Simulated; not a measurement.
# Ca on Nb(110): change of the work function, part 2 of 3

How does Ca on the hollow site change the work function of Nb(110) as the layer fills?

Plane-wave DFT, PBE, built-in PAW.

So far, work function, upper face (eV): step 2 (the clean slab) 4.49.

### Step 3. The covered slab, k-mesh 4×4×1, coverage 0.111 ML

System of this step: Ca/Nb(110). The cell holds 37 atoms: 36 Nb and 1 Ca. Its edges and angles: a = 8.574 Å, b = 8.574 Å, c = 28.069 Å, α = 90.0°, β = 90.0°, γ = 70.5°. Vacuum lies along c.

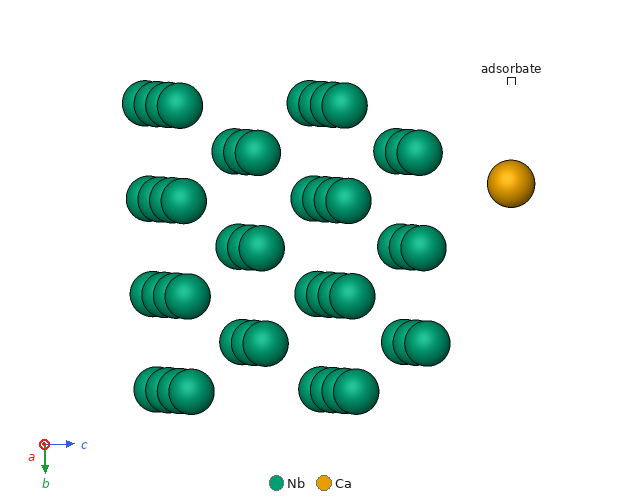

The cell of this step (niobium teal, calcium orange). Some periodic images of atoms are drawn too.

The clean slab as it ended is repeated in the plane and the adsorbate is set on one face; the cell's size fixes the coverage, and the k-mesh shrinks with it to keep the sampling density about even. Adsorbate and upper layers relax, since the dipole depends on the height.

Input file input.yaml:

```yaml
crystal:
  lattice:
    - [7.0003571337, -4.95, 0.0]
    - [7.0003571337, 4.95, 0.0]
    - [0.0, 0.0, 28.0685224909]
  atoms:
    - { symbol: Nb, position: [0.0, 0.0, 0.3206438815] }
    - { symbol: Nb, position: [0.1666666667, 0.1666666667, 0.403778018] }
    - { symbol: Nb, position: [0.0, 0.0, 0.4879515619] }
    - { symbol: Nb, position: [0.1666666667, 0.1666666667, 0.5681320161] }
    - { symbol: Nb, position: [0.0, 0.3333333333, 0.3206438815] }
    - { symbol: Nb, position: [0.1666666667, 0.5, 0.403778018] }
    - { symbol: Nb, position: [0.0, 0.3333333333, 0.4879515619] }
    - { symbol: Nb, position: [0.1666666667, 0.5, 0.5681320161] }
    - { symbol: Nb, position: [0.0, 0.6666666667, 0.3206438815] }
    - { symbol: Nb, position: [0.1666666667, 0.8333333333, 0.403778018] }
    - { symbol: Nb, position: [0.0, 0.6666666667, 0.4879515619] }
    - { symbol: Nb, position: [0.1666666667, 0.8333333333, 0.5681320161] }
    - { symbol: Nb, position: [0.3333333333, 0.0, 0.3206438815] }
    - { symbol: Nb, position: [0.5, 0.1666666667, 0.403778018] }
    - { symbol: Nb, position: [0.3333333333, 0.0, 0.4879515619] }
    - { symbol: Nb, position: [0.5, 0.1666666667, 0.5681320161] }
    - { symbol: Nb, position: [0.3333333333, 0.3333333333, 0.3206438815] }
    - { symbol: Nb, position: [0.5, 0.5, 0.403778018] }
    - { symbol: Nb, position: [0.3333333333, 0.3333333333, 0.4879515619] }
    - { symbol: Nb, position: [0.5, 0.5, 0.5681320161] }
    - { symbol: Nb, position: [0.3333333333, 0.6666666667, 0.3206438815] }
    - { symbol: Nb, position: [0.5, 0.8333333333, 0.403778018] }
    - { symbol: Nb, position: [0.3333333333, 0.6666666667, 0.4879515619] }
    - { symbol: Nb, position: [0.5, 0.8333333333, 0.5681320161] }
    - { symbol: Nb, position: [0.6666666667, 0.0, 0.3206438815] }
    - { symbol: Nb, position: [0.8333333333, 0.1666666667, 0.403778018] }
    - { symbol: Nb, position: [0.6666666667, 0.0, 0.4879515619] }
    - { symbol: Nb, position: [0.8333333333, 0.1666666667, 0.5681320161] }
    - { symbol: Nb, position: [0.6666666667, 0.3333333333, 0.3206438815] }
    - { symbol: Nb, position: [0.8333333333, 0.5, 0.403778018] }
    - { symbol: Nb, position: [0.6666666667, 0.3333333333, 0.4879515619] }
    - { symbol: Nb, position: [0.8333333333, 0.5, 0.5681320161] }
    - { symbol: Nb, position: [0.6666666667, 0.6666666667, 0.3206438815] }
    - { symbol: Nb, position: [0.8333333333, 0.8333333333, 0.403778018] }
    - { symbol: Nb, position: [0.6666666667, 0.6666666667, 0.4879515619] }
    - { symbol: Nb, position: [0.8333333333, 0.8333333333, 0.5681320161] }
    - { symbol: Ca, position: [0.28, 0.28, 0.6793561185] }
kpoints:
  mp_grid: { grid: [4, 4, 1] }
hamiltonian:
  xc: pbe
scf:
  occupations: { method: fermi_dirac, width: 0.1 }
  convergence: { dr2_threshold: 1.0e-08 }
efield:
  axis: 3
  dipole_correction: true
  ramp_position: 0.97
  ramp_width: 0.06
relax:
  f_tol: 0.02
  max_steps: 60
  constraints:
    - { sites: [0, 1, 4, 5, 8, 9, 12, 13, 16, 17, 20, 21, 24, 25, 28, 29, 32, 33] }
output:
  write_potential: true
  write_density: true
  volumetric_format: npy
```

The run is started by

```
$ dft run input.yaml --threads 4 --pin off --max-ram 16384MiB --backend cpu --events-out ev --progress --plain --runs-dir out
```

Numbers of over 12 decimals in the logs are rounded to 6 here.

Output:

```text
[...]
Crystal: 37 atoms, lattice volume = 1945.248 Å³
Basis set: ecut = 420 eV, 38039 PW (Γ), exchange–correlation on 120×120×384 points (8 copies of the dense FFT grid, shifted against one another)
Bands: 287, of which v1, the nominal top of the filled ones, is band 239 counted from 1 (238 counted from 0)
Symmetry: 2 space group operations
[...]
k-points: 7 of 16 (time reversal used)
[...]
SCF iter   1: F=—  HF=-165683.067614 eV  |F-HF|=—  |Δ(HF+E_count)|=         —  Δρ=8.72e-3  dr2=2.76e1  ethr=1.77e-3  p=0.697 e·Å  D=6.48e-2 V/Å  ΔV_dip=-1.82 eV  dr2_dipole=4.68e-2  V_vac-E_F(+/−)=3.06/4.88 eV  ⟨swp⟩=13.6  Hψ=11540  notcnv=0
[...]
SCF iter  10: F=-165682.185736 eV  HF=-165682.185736 eV  |F-HF|=2.56e-9  |Δ(HF+E_count)|=   3.12e-8  Δρ=2.39e-7  dr2=2.96e-9  ethr=2.09e-12  p=0.743 e·Å  D=6.92e-2 V/Å  ΔV_dip=-1.94 eV  dr2_dipole=2.49e-10  V_vac-E_F(+/−)=2.58/4.52 eV  ⟨swp⟩=11.0  Hψ=13639  notcnv=0
SCF 1 converged in 10 iterations: F = -165682.185736 eV  dr2 = 2.96e-9
[...]
relax step   1: F+E_penalty+E_count = -165682.18573554 eV  Δ(F+E_penalty+E_count) = +0.000e0 eV  max|allowed force component| = 1.207e0 eV/Å  Δτ_max = 0.0000 Å  (10 SCF iters, accepted)
[...]
SCF iter   9: F=-165682.409107 eV  HF=-165682.409107 eV  |F-HF|=1.57e-9  |Δ(HF+E_count)|=   3.96e-8  Δρ=3.20e-7  dr2=8.56e-9  ethr=1.00e-12  p=0.749 e·Å  D=6.97e-2 V/Å  ΔV_dip=-1.96 eV  dr2_dipole=2.02e-9  V_vac-E_F(+/−)=2.57/4.52 eV  ⟨swp⟩=10.6  Hψ=14076  notcnv=0
SCF 2 converged in 9 iterations: F = -165682.409107 eV  dr2 = 8.56e-9
[...]
relax step   2: F+E_penalty+E_count = -165682.40910707 eV  Δ(F+E_penalty+E_count) = -2.234e-1 eV  max|allowed force component| = 9.445e-1 eV/Å  Δτ_max = 0.1987 Å  (9 SCF iters, accepted)
SCF iter   1: F=—  HF=-165682.600592 eV  |F-HF|=—  |Δ(HF+E_count)|=         —  Δρ=2.63e-3  dr2=1.23e0  ethr=9.08e-4  p=0.749 e·Å  D=6.97e-2 V/Å  ΔV_dip=-1.96 eV  dr2_dipole=3.03e-1  V_vac-E_F(+/−)=2.58/4.53 eV  ⟨swp⟩=7.1  Hψ=5778  notcnv=0
[...]
SCF iter   9: F=-165682.552266 eV  HF=-165682.552266 eV  |F-HF|=1.11e-8  |Δ(HF+E_count)|=   9.07e-8  Δρ=4.24e-7  dr2=7.12e-9  ethr=2.09e-12  p=0.712 e·Å  D=6.63e-2 V/Å  ΔV_dip=-1.86 eV  dr2_dipole=1.61e-11  V_vac-E_F(+/−)=2.66/4.52 eV  ⟨swp⟩=10.7  Hψ=14235  notcnv=0
SCF 3 converged in 9 iterations: F = -165682.552266 eV  dr2 = 7.12e-9
relax step   3: F+E_penalty+E_count = -165682.55226614 eV  Δ(F+E_penalty+E_count) = -1.432e-1 eV  max|allowed force component| = 2.637e-1 eV/Å  Δτ_max = 0.1968 Å  (9 SCF iters, accepted)
[...]
relax step   4: F+E_penalty+E_count = -165682.57052087 eV  Δ(F+E_penalty+E_count) = -1.825e-2 eV  max|allowed force component| = 1.650e-1 eV/Å  Δτ_max = 0.1580 Å  (9 SCF iters, accepted)
[...]
relax step   5: F+E_penalty+E_count = -165682.58057889 eV  Δ(F+E_penalty+E_count) = -1.006e-2 eV  max|allowed force component| = 5.936e-2 eV/Å  Δτ_max = 0.1506 Å  (8 SCF iters, accepted)
[...]
relax step   6: F+E_penalty+E_count = -165682.58420825 eV  Δ(F+E_penalty+E_count) = -3.629e-3 eV  max|allowed force component| = 5.248e-2 eV/Å  Δτ_max = 0.1189 Å  (8 SCF iters, accepted)
[...]
relax step   7: F+E_penalty+E_count = -165682.58977710 eV  Δ(F+E_penalty+E_count) = -5.569e-3 eV  max|allowed force component| = 5.278e-2 eV/Å  Δτ_max = 0.2000 Å  (9 SCF iters, accepted)
[...]
relax step   8: F+E_penalty+E_count = -165682.59240052 eV  Δ(F+E_penalty+E_count) = -2.623e-3 eV  max|allowed force component| = 2.342e-2 eV/Å  Δτ_max = 0.1965 Å  (8 SCF iters, accepted)
SCF iter   1: F=—  HF=-165682.592763 eV  |F-HF|=—  |Δ(HF+E_count)|=         —  Δρ=3.52e-4  dr2=3.89e-3  ethr=9.24e-6  p=0.687 e·Å  D=6.40e-2 V/Å  ΔV_dip=-1.80 eV  dr2_dipole=1.38e-6  V_vac-E_F(+/−)=2.73/4.53 eV  ⟨swp⟩=5.0  Hψ=5683  notcnv=0
[...]
SCF iter   7: F=-165682.592763 eV  HF=-165682.592763 eV  |F-HF|=1.54e-8  |Δ(HF+E_count)|=   6.24e-8  Δρ=4.26e-7  dr2=5.21e-9  ethr=2.09e-12  p=0.687 e·Å  D=6.39e-2 V/Å  ΔV_dip=-1.79 eV  dr2_dipole=3.36e-11  V_vac-E_F(+/−)=2.73/4.53 eV  ⟨swp⟩=10.4  Hψ=14389  notcnv=0
SCF 9 converged in 7 iterations: F = -165682.592763 eV  dr2 = 5.21e-9
relax step   9: F+E_penalty+E_count = -165682.59276344 eV  Δ(F+E_penalty+E_count) = -3.629e-4 eV  max|allowed force component| = 1.413e-2 eV/Å  Δτ_max = 0.0476 Å  (7 SCF iters, accepted)
NSCF: frozen V_eff on 7 k-points
the band table was solved once a step of the walk had ended and its energy, with any forces and stress, was formed, with the checks that follow a solve (7556 applications of the Hamiltonian). They found nothing against the state; the energy, forces and stress were not computed again (output.eigenvalues in the input reference)
[...]
SCF converged after 7 iterations
Free energy (F): -165682.592763 eV
[...]
Internal energy: -165680.998283 eV  (E = F + TS)
E sigma→0 (E₀):  -165681.795523 eV
Entropy (-TS):   -1.594480 eV (-43.094 meV/atom)
Fermi energy:    3.830929 eV
Dipole field:    D = 0.063948 V/Å  (p = 0.687446 e·Å, saw-weighted, corrected)
Work function:   Φ+ = 2.7311 eV   Φ− = 4.5260 eV
[...]
--- Forces (eV/Å), atoms counted from 1 ---
  atom   1  Nb     0.00007859    -0.00000000     0.33910929
  atom   2  Nb    -0.03047975     0.00000000    -0.34960941
  atom   3  Nb    -0.00604431    -0.00000000     0.00301625
  atom   4  Nb     0.01149276    -0.00000000    -0.01412809
  atom   5  Nb    -0.00974886    -0.00639783     0.33615635
  atom   6  Nb     0.00326686    -0.04335722    -0.36357500
  atom   7  Nb    -0.00528012     0.00657384     0.00246190
  atom   8  Nb    -0.00376971    -0.00206976     0.00712851
  atom   9  Nb    -0.00033732     0.00170634     0.32786533
  atom  10  Nb     0.04121620    -0.00191350    -0.30917571
  atom  11  Nb    -0.00229123     0.00332843     0.00186836
  atom  12  Nb    -0.00073574    -0.00282580    -0.00206850
  atom  13  Nb    -0.00974886     0.00639783     0.33615635
  atom  14  Nb     0.00326686     0.04335722    -0.36357500
  atom  15  Nb    -0.00528012    -0.00657384     0.00246190
  atom  16  Nb    -0.00376971     0.00206976     0.00712851
  atom  17  Nb    -0.00029481    -0.00000000     0.34610449
  atom  18  Nb     0.03688789     0.00000000    -0.34992084
  atom  19  Nb    -0.00403060     0.00000000    -0.00027142
  atom  20  Nb     0.00675540     0.00000000    -0.00711140
  atom  21  Nb     0.00974376    -0.00634728     0.33663658
  atom  22  Nb    -0.03708858     0.00187523    -0.30606405
  atom  23  Nb    -0.00418656    -0.00249466     0.00486317
  atom  24  Nb    -0.00121904    -0.00068168     0.00152681
  atom  25  Nb    -0.00033732    -0.00170634     0.32786533
  atom  26  Nb     0.04121620     0.00191350    -0.30917571
  atom  27  Nb    -0.00229123    -0.00332843     0.00186836
  atom  28  Nb    -0.00073574     0.00282580    -0.00206850
  atom  29  Nb     0.00974376     0.00634728     0.33663658
  atom  30  Nb    -0.03708858    -0.00187523    -0.30606405
  atom  31  Nb    -0.00418656     0.00249466     0.00486317
  atom  32  Nb    -0.00121904     0.00068168     0.00152681
  atom  33  Nb    -0.00005278    -0.00000000     0.33881561
  atom  34  Nb     0.00323539     0.00000000    -0.38160903
  atom  35  Nb     0.00196627     0.00000000    -0.00221674
  atom  36  Nb     0.00074671     0.00000000    -0.00319509
  atom  37  Ca     0.00065191    -0.00000000     0.00576345
  max |Σ_I F_I| component: 5.20e-5 eV/Å
--- Band table (eV; the first three rows and the last of 7) ---
  k-point 0: bands = [... 235 lower, 3.9642, 4.0064, 4.0105, 4.0208, 4.0525, 4.0577, 4.1225, 4.1350, ... 44 higher]
  k-point 1: bands = [... 235 lower, 3.7715, 3.8035, 3.8082, 3.8915, 3.8982, 3.9419, 3.9657, 3.9780, ... 44 higher]
  k-point 2: bands = [... 235 lower, 3.6341, 3.6428, 3.6846, 3.7609, 3.7799, 3.8785, 3.9009, 3.9704, ... 44 higher]
  k-point 6: bands = [... 235 lower, 3.6165, 3.6707, 3.6974, 3.7004, 3.7348, 3.7927, 3.7937, 3.7961, ... 44 higher]
--- Relaxed structure (9 steps of the walk, 9 accepted, 0 SCFs on fresh bases) ---
  F+E_penalty+E_count = -165682.59276344 eV   max|allowed force component| = 1.413e-2 eV/Å
  atoms:
    - { symbol: Nb, position: [0.0, 0.0, 0.3206438815] }
    - { symbol: Nb, position: [0.166667, 0.166667, 0.403778018] }
    - { symbol: Nb, position: [-0.000439725, -0.000439725, 0.487852] }
    - { symbol: Nb, position: [0.163665, 0.163665, 0.568881] }
    - { symbol: Nb, position: [5.551115123125783e-17, 0.3333333333, 0.3206438815] }
    - { symbol: Nb, position: [0.166667, 0.5, 0.403778018] }
    - { symbol: Nb, position: [-0.000657092, 0.332465, 0.487869] }
    - { symbol: Nb, position: [0.165420, 0.501617, 0.566487] }
    - { symbol: Nb, position: [1.1102230246251565e-16, 0.6666666667, 0.3206438815] }
    - { symbol: Nb, position: [0.166667, 0.8333333333, 0.403778018] }
    - { symbol: Nb, position: [-0.000912897, 0.667771, 0.487141] }
    - { symbol: Nb, position: [0.166545, 0.831602, 0.569588] }
    - { symbol: Nb, position: [0.3333333333, 5.551115123125783e-17, 0.3206438815] }
    - { symbol: Nb, position: [0.5, 0.166667, 0.403778018] }
    - { symbol: Nb, position: [0.332465, -0.000657092, 0.487869] }
    - { symbol: Nb, position: [0.501617, 0.165420, 0.566487] }
    - { symbol: Nb, position: [0.333333, 0.333333, 0.3206438815] }
    - { symbol: Nb, position: [0.5, 0.5, 0.403778018] }
    - { symbol: Nb, position: [0.333457, 0.333457, 0.487759] }
    - { symbol: Nb, position: [0.502849, 0.502849, 0.568878] }
    - { symbol: Nb, position: [0.333333, 0.6666666667, 0.3206438815] }
    - { symbol: Nb, position: [0.5, 0.833333, 0.403778018] }
    - { symbol: Nb, position: [0.334325, 0.667662, 0.487857] }
    - { symbol: Nb, position: [0.500195, 0.835340, 0.569553] }
    - { symbol: Nb, position: [0.6666666667, 1.1102230246251565e-16, 0.3206438815] }
    - { symbol: Nb, position: [0.8333333333, 0.166667, 0.403778018] }
    - { symbol: Nb, position: [0.667771, -0.000912897, 0.487141] }
    - { symbol: Nb, position: [0.831602, 0.166545, 0.569588] }
    - { symbol: Nb, position: [0.6666666667, 0.333333, 0.3206438815] }
    - { symbol: Nb, position: [0.833333, 0.5, 0.403778018] }
    - { symbol: Nb, position: [0.667662, 0.334325, 0.487857] }
    - { symbol: Nb, position: [0.835340, 0.500195, 0.569553] }
    - { symbol: Nb, position: [0.666667, 0.666667, 0.3206438815] }
    - { symbol: Nb, position: [0.8333333333, 0.8333333333, 0.403778018] }
    - { symbol: Nb, position: [0.667258, 0.667258, 0.487880] }
    - { symbol: Nb, position: [0.833408, 0.833408, 0.569093] }
    - { symbol: Ca, position: [0.332599, 0.332599, 0.660703] }
```

Elapsed: 26 min, on 4 threads of Arm Neoverse V1, shared host; peak memory 10 GiB.

Step by step:

```
step  energy less that of the first step (eV)  largest force component (eV/Å)
   1                                   0.0000                          1.2074
   2                                  -0.2234                          0.9445
   3                                  -0.3665                          0.2637
   4                                  -0.3848                          0.1650
   5                                  -0.3948                          0.0594
   6                                  -0.3985                          0.0525
   7                                  -0.4040                          0.0528
   8                                  -0.4067                          0.0234
   9                                  -0.4070                          0.0141
```

Forces are held to the 2 operations that the run works with; a distortion that breaks them can't arise in this run.

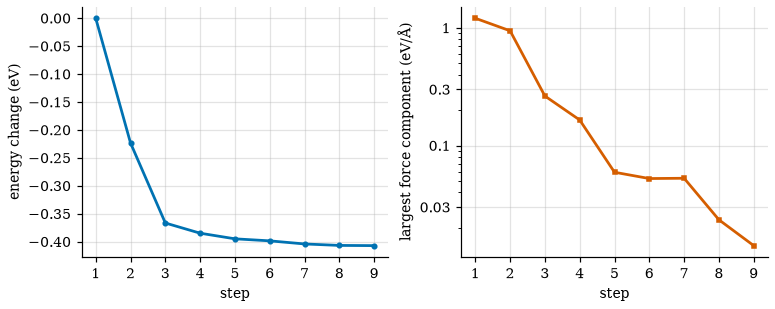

Energy and largest force along the relaxation.

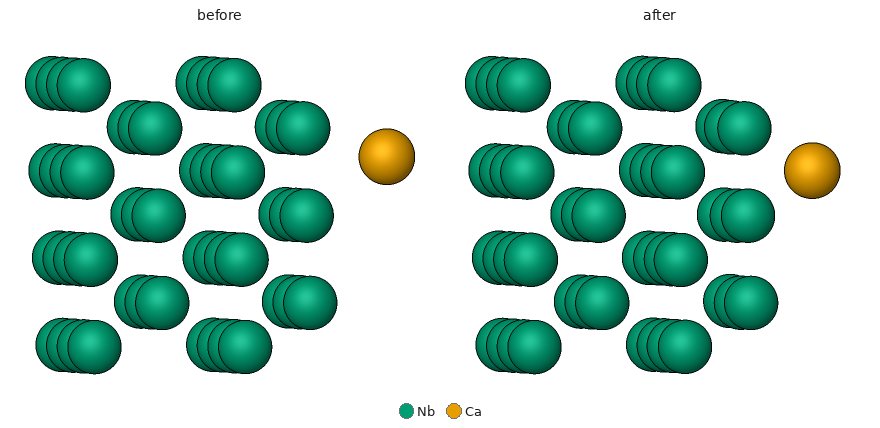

Before and after, at one scale.

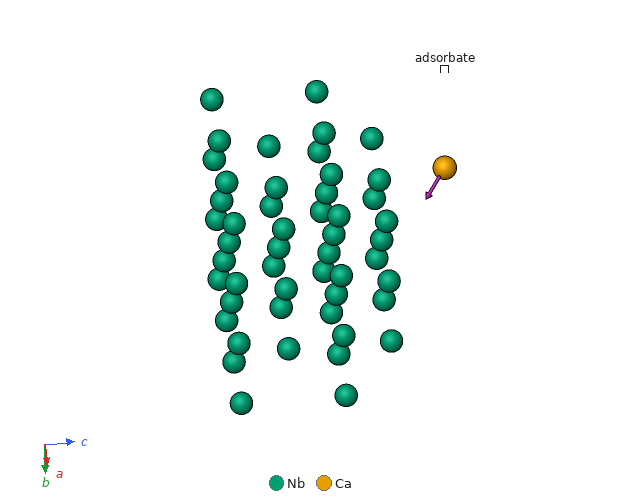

Displacements in the relaxation, exaggerated; the longest in the cell stands for 0.90 Å. Some periodic images of atoms are drawn too.

The atoms that moved most (Å):

| atom | dx | dy | dz | length |
| --- | --- | --- | --- | --- |
| Ca37 | 0.736 | 0.000 | -0.524 | 0.904 |
| Nb8 | 0.003 | 0.014 | -0.046 | 0.048 |
| Nb16 | 0.003 | -0.014 | -0.046 | 0.048 |
| Nb4 | -0.042 | 0.000 | 0.021 | 0.047 |
| Nb20 | 0.040 | 0.000 | 0.021 | 0.045 |
| Nb24 | 0.015 | 0.009 | 0.040 | 0.044 |
| Nb32 | 0.015 | -0.009 | 0.040 | 0.044 |
| Nb28 | -0.013 | 0.008 | 0.041 | 0.044 |

The relaxed structure:

```
Nb Ca
1.0
     7.00036   -4.95000    0.00000
     7.00036    4.95000    0.00000
     0.00000    0.00000   28.06852
Nb Ca
36 1
Cartesian
  0.0000 0.0000 9.0000
  2.3335 0.0000 11.3335
  -0.0062 0.0000 13.6933
  2.2914 0.0000 15.9677
  2.3335 1.6500 9.0000
  4.6669 1.6500 11.3335
  2.3228 1.6490 13.6938
  4.6695 1.6642 15.9005
  4.6669 3.3000 9.0000
  7.0004 3.3000 11.3335
  4.6682 3.3100 13.6733
  6.9874 3.2920 15.9875
  2.3335 -1.6500 9.0000
  4.6669 -1.6500 11.3335
  2.3228 -1.6490 13.6938
  4.6695 -1.6642 15.9005
  4.6669 0.0000 9.0000
  7.0004 0.0000 11.3335
  4.6686 0.0000 13.6907
  7.0402 0.0000 15.9676
  7.0004 1.6500 9.0000
  9.3338 1.6500 11.3335
  7.0143 1.6500 13.6934
  9.3492 1.6590 15.9865
  4.6669 -3.3000 9.0000
  7.0004 -3.3000 11.3335
  4.6682 -3.3100 13.6733
  6.9874 -3.2920 15.9875
  7.0004 -1.6500 9.0000
  9.3338 -1.6500 11.3335
  7.0143 -1.6500 13.6934
  9.3492 -1.6590 15.9865
  9.3338 0.0000 9.0000
  11.6673 0.0000 11.3335
  9.3421 0.0000 13.6941
  11.6683 0.0000 15.9736
  4.6566 0.0000 18.5450
```

This step gave:

- energy at zero smearing: -165681.7955 eV
- work function, upper face: 2.731 eV
- work function, lower face: 4.526 eV
- dipole along the normal: 0.6874 e·Å
- step between the vacuum levels: -1.795 eV

Running mean over 2.333 Å of the planar mean; the ramp of the sawtooth is left out. The electron's electrostatic potential energy less the Fermi level by z:

```
z (Å)  electron's electrostatic potential energy less the Fermi level (eV)
    4                                                                 4.52
    6                                                                 4.34
    8                                                                -5.88
   10                                                                -11.0
   12                                                                -10.8
   14                                                                -11.1
   16                                                                -11.0
   18                                                                 1.27
   20                                                                 2.39
   22                                                                 2.72
   24                                                                 2.73
```

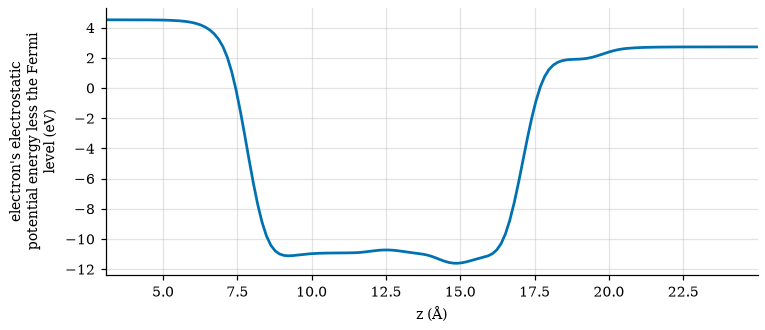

Electron's electrostatic potential energy less the Fermi level against z.

The relaxation took 9 steps and lowered the energy by 0.41 eV; the largest force on the free atoms ends at 0.014 eV/Å.

The covered face has 2.73 eV, -1.76 eV against the clean one; the bare back face has moved by -0.00 eV, a measure of how thin the slab is.

[end of part 2 of 3]

[Logs are printed without paths, hosts, clocks, repeated set-up lines and the standing remarks that a program may print on its own settings, such as how far it seeks lower states.]

[Hosts, paths, dates, database ids (printed as entryN), source tags and the programs' standing remarks are cut or masked in the printed files.]

[Maps of the electrostatic potential energy from the program leave out the sawtooth potential of an applied field or a dipole correction, so their vacuum need not be flat; planar profiles and work functions include it.]
